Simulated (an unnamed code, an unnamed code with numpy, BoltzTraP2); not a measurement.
## CsCuBr2 (invented, CuAu-ordered zincblende type): Seebeck coefficient, 300 K against p-type doping, fitted and tested on a withheld row

System: CsCuBr2 (invented, CuAu-ordered zincblende type), 1 Cs, 1 Cu and 2 Br in the cell, space group P-4m2. Cell as run: a = 4.645, b = 4.645, c = 7.237 Å, angles 90.0, 90.0, 90.0°, 4 atoms. From the study “Carriers in CsCuBr2 (invented, CuAu-ordered zincblende type)”.

Method: DFT PBE, scalar-relativistic, plane waves, PAW (unnamed code). Settings shared by all rows: cutoff 420 eV. Semilocal functionals usually give gaps that are too small, and light masses that are too light along with them. Spin–orbit coupling is left out, which can shift and split bands of the heavier elements. The structure was built on a prototype and is not known to exist; its stability against other structures was not tested.

Boltzmann transport in rigid bands with a constant relaxation time, without phonon drag. Mean of the diagonal.

The table, with one value held back:

```
p-type doping (cm⁻³)  Seebeck coefficient, 300 K (μV/K)
            1.000e17                              972.8
            1.000e18                                  ?
            3.000e18                              679.8
            1.000e19                              576.0
            3.000e19                              481.4
            1.000e20                              377.9
            3.000e20                              283.9
            1.000e21                              181.7
```

**Question.** What Seebeck coefficient, 300 K should the row at p-type doping = 1.000e18 cm⁻³ hold? Fit a suitable law to the other rows.

**Law.** For a non-degenerate semiconductor the Seebeck coefficient moves by (k/e) ln 10 = 198 μV/K for each decade of carriers, a straight line in log10 n. Only rows with |S| over 200 μV/K (a picked bound, near the onset of degeneracy) and past any maximum of |S| are used. In symbols, S = c0 + c1 log10 n, with Seebeck coefficient, 300 K in μV/K.

**Fit.** Least squares on 6 rows: the means are 19.0718 for log10 n and 561.967 for the value; the sums about the means are Sxx = 7.65163 and Sxy = -1516.49. So c1 = Sxy/Sxx = -198.192 and c0 = 561.967 − c1 × 19.0718 = 4341.86.

```
p-type doping (cm⁻³)  log10 n  computed     fit  computed − fit
            1.000e17       17     972.8  972.60            0.20
            3.000e18   18.477     679.8  679.87           -0.07
            1.000e19       19     576.0  576.21           -0.21
            3.000e19   19.477     481.4  481.67           -0.27
            1.000e20       20     377.9  378.02           -0.12
            3.000e20   20.477     283.9  283.48            0.42
```

The slope is -198 μV/K a decade, 100 % of the non-degenerate 198.

**Prediction.** At p-type doping = 1.000e18 cm⁻³, log10 n = 18, so the law predicts 774.40 μV/K. The computed value is 774.4 μV/K, within one unit of its last digit of the prediction. The row lies between fitted rows, so this is an interpolation. The miss is of the size of the rounding of the printed values.

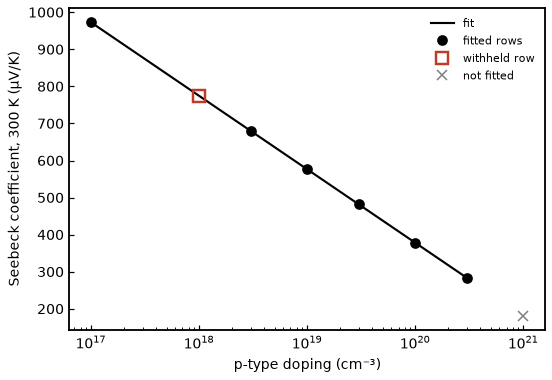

The rows, the fitted law and the withheld row.

Wall times in the study that this comes from, which may hold more runs than are used here (unnamed code, PBE, CsCuBr2, 4 atoms, cutoff 420 eV), all on 2 threads of Arm Neoverse V2, shared host:

| run | k-mesh | dense mesh | runs | wall time |
| --- | --- | --- | --- | --- |
| SCF | 4×4×4 | – | 1 | 3.8 s |
| cell relaxation | 4×4×4 | – | 1 | 24 s |
| cell relaxation | 6×6×4 | – | 2 | 13 to 49 s each |
| SCF, dense-mesh levels and bands, from a saved state | 6×6×4 | 12×12×8 | 1 | 34 s |
| SCF and states at listed k-points, from a saved state | 6×6×4 | – | 2 | 8.5 to 23 s each |

[Launcher and loader lines and one remark on files are left out of these logs.]

[Logs are printed without paths, hosts, clocks, repeated set-up lines and the standing remarks that a program may print on its own settings, such as how far it seeks lower states.]

[Hosts, paths, dates, database ids (printed as entryN), source tags and the programs' standing remarks are cut or masked in the printed files.]
